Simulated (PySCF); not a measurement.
**One shape, several levels: CH2Cl2 (SMILES ClCCl)**

We compute a comparison of 6 runs (B3LYP/STO-3G, PBE/STO-3G, UMP2/STO-3G, BCCD(T)/STO-3G, CCSDT(Q)/STO-3G, CCSDT/STO-3G) of CH2Cl2. 

The results are computed with PySCF 2.14.0.

5 further runs of the same task are left out: 5 set aside as unsound or not needed.

### Step 1. The system as given

The species is CH2Cl2 (5 atoms), meant as a singlet with charge 0. SMILES: `ClCCl`. The C2–H4 distance was set to 1.629 Å, away from the relaxed value. At this shape a bond of the SMILES string is far longer than usual.

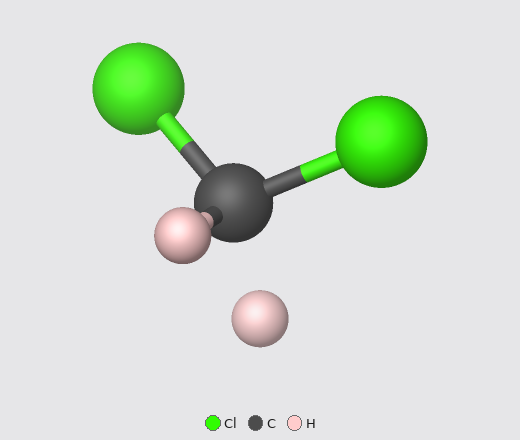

The structure, seen from a chosen angle (chlorine green, carbon dark grey, hydrogen pink).

### Step 2. A single-point energy at B3LYP/STO-3G (run 1)

The input, input.py:

```python
from pyscf import gto, dft

mol = gto.Mole()
mol.atom = '''
Cl     3.482232     0.204773     0.923808
C      0.209529     0.688543     0.541195
Cl    -0.495584     3.272025    -1.438577
H     -0.992125    -1.845696    -0.725825
H     -0.601768     1.059439     2.388818
'''
mol.basis = 'sto-3g'
mol.max_memory = 1860
mol.unit = 'bohr'
mol.charge = 0
mol.verbose = 3
mol.build()

mf = dft.RKS(mol)
mf.xc = 'b3lyp'
mf.grids.level = 5
mf.conv_tol = 1e-10
mf.kernel()
if not mf.converged:
    mf = mf.newton().run(mf.mo_coeff, mf.mo_occ)

e_tot = mf.e_tot
print(f'total energy: {e_tot:.8f} hartree')
```

On the command line:

```
OMP_NUM_THREADS=1 python input.py
```

What it wrote:

```text
converged SCF energy = -949.098400847335
total energy: -949.09840085 hartree
```

Wall time 3.6 s (1 thread of Arm Neoverse V1, shared host); peak memory 0.22 GiB.

### Step 3. The energy at PBE/STO-3G (run 2)

The input, job.py:

```python
from pyscf import gto, dft

molecule = gto.M(
    atom='''
Cl       1.842718       0.108361       0.488858
C        0.110878       0.364361       0.286388
Cl      -0.262252       1.731481      -0.761262
H       -0.525010      -0.976700      -0.384090
H       -0.318442       0.560631       1.264108
''',
    basis='sto-3g',
    verbose=3,
    max_memory=1860,
)

mf = dft.RKS(molecule, xc='pbe')
mf.conv_tol = 1e-10
mf.grids.level = 5
mf.kernel()
if not mf.converged:
    mf = mf.newton().run(mf.mo_coeff, mf.mo_occ)

etot = mf.e_tot
print('Final energy', etot)
```

On the command line:

```
OMP_NUM_THREADS=1 python job.py
```

What it wrote:

```text
converged SCF energy = -948.655869277339
Final energy -948.6558692773385
```

Wall time 3.3 s (1 thread of Arm Neoverse V1, shared host); peak memory 0.22 GiB.

Runs 3 to 5 aren't shown in full; the table further down has their settings and results.

### Step 4. The energy at CCSDT/STO-3G (run 6)

The input, input.py:

```python
from pyscf import gto, cc

mol = gto.Mole()
mol.atom = [
    ('Cl', (1.842718, 0.108361, 0.488858)),
    ('C', (0.110878, 0.364361, 0.286388)),
    ('Cl', (-0.262252, 1.731481, -0.761262)),
    ('H', (-0.525010, -0.976700, -0.384090)),
    ('H', (-0.318442, 0.560631, 1.264108)),
]
mol.basis = 'sto-3g'
mol.verbose = 3
mol.spin = 0
mol.max_memory = 1860
mol.build()

calc0 = mol.RHF()
calc0.conv_tol = 1e-10
calc0.kernel()
if not calc0.converged:
    calc0 = calc0.newton().run(calc0.mo_coeff, calc0.mo_occ)

mycc = cc.CCSDT(calc0, frozen=11)
mycc.kernel()
e_final = mycc.e_tot
print('Final energy', e_final)
```

On the command line:

```
OMP_NUM_THREADS=1 python input.py
```

What it wrote:

```text
converged SCF energy = -947.594998214088
_make_eris_incore_RCCSDT

WARN: A large `blksize` is being used, which may cause large memory consumption
      for storing contraction intermediates. If memory is sufficient, consider using
      `pyscf.cc.rccsdt_highm.RCCSDT` instead.

RCCSDT converged
E(RCCSDT) = -947.7238433973381   E_corr = -0.1288451832495682
E_corr(same-spin) = -0.00774240966431892
E_corr(oppo-spin) = -0.121102773585249
Final energy -947.7238433973381
```

Wall time 1.6 s (1 thread of Arm Neoverse V1, shared host); peak memory 0.12 GiB.

### Step 5. The series

```
run            level  integration grid  frozen core orbitals  energy (Eh)  dipole moment (D) of the reference  HOMO energy (eV)  LUMO energy (eV)  wall time
  1     B3LYP/STO-3G                 5                     –  -949.098401                                1.79             -6.47              1.59      3.6 s
  2       PBE/STO-3G                 5                     –  -948.655869                                1.71             -5.29              0.76      3.3 s
  3      UMP2/STO-3G                 –                    11  -947.677896                                2.11             -9.87              6.70     0.88 s
  4   BCCD(T)/STO-3G                 –                    11  -947.723406                                   –                 –                 –      1.1 s
  5  CCSDT(Q)/STO-3G                 –                    11  -947.724094                                2.18             -9.92              6.67      3.6 s
  6     CCSDT/STO-3G                 –                    11  -947.723843                                2.18             -9.92              6.67      1.6 s
```

### Step 6. Outcome

```
                                           quantity          value
                                run 6: total energy  -947.72384 Eh
        run 6: dipole moment (Hartree–Fock density)         2.18 D
         run 6: HOMO energy (Hartree–Fock orbitals)       -9.92 eV
         run 6: LUMO energy (Hartree–Fock orbitals)        6.67 eV
       run 6: HOMO–LUMO gap (Hartree–Fock orbitals)       16.59 eV
run 6: correlation energy (11 core orbitals frozen)     -128.8 mEh
                               run 6: T1 diagnostic          0.007
```

In words: Totals of different functionals can't be ranked against each other. In runs 1, 2, 3, 4, 5, 6 the basis is minimal, so the values are rough. Spin contamination of the reference: run 3 ⟨S²⟩ = 0.22. All runs together took 14 s, the longest 3.6 s.
